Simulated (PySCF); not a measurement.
```xyz
8

C    -0.5171    0.0003    0.1646
C     0.9164   -0.1027    0.3707
N     2.0591   -0.1830    0.5265
H    -0.8246   -0.6631   -0.6544
H    -1.0541   -0.2827    1.0797
H    -0.7846    1.0310   -0.1030
C     1.4056    0.2451   -2.8527
O     2.4122    0.2913   -3.3589
```

Geometry: PBE0-D3(BJ)/def2-SVPD.

All numbers below come from PySCF 2.14.0, PBE0-D3(BJ)/def2-TZVP, SCF density, gas phase.

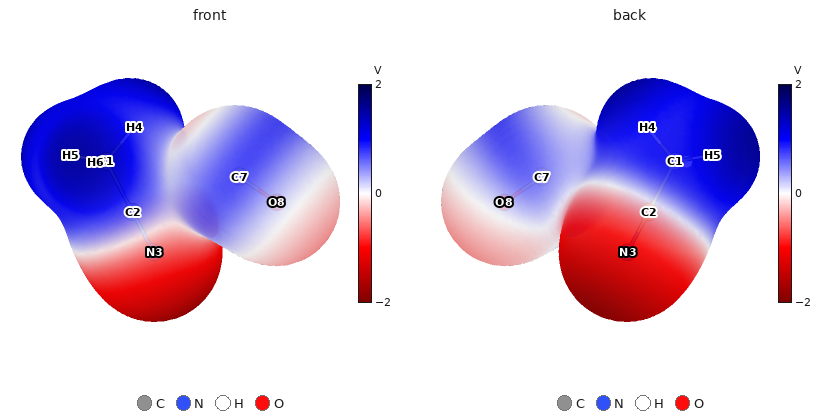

C$_{2}$H$_{3}$N···CO. The molecular electrostatic potential painted on the density surface at 0.002 e/bohr³, seen from the front and from behind; the colour scale runs from red (negative) to blue (positive).

Describe the electrostatic potential map.

Answer. The most negative region (about −1.9 V, or −44 kcal/mol for a unit charge) lies over N3, the most positive (about +1.5 V, or +35 kcal/mol for a unit charge) over H4, H5 and H6. N3 is a likely acceptor of a hydrogen bond.

Cost: the PySCF run behind this (8 atoms in its input) needed 31 s of wall time on one thread of Arm Neoverse N1, with a peak memory of 0.55 GiB. The host was shared with other jobs, which can slow a run.
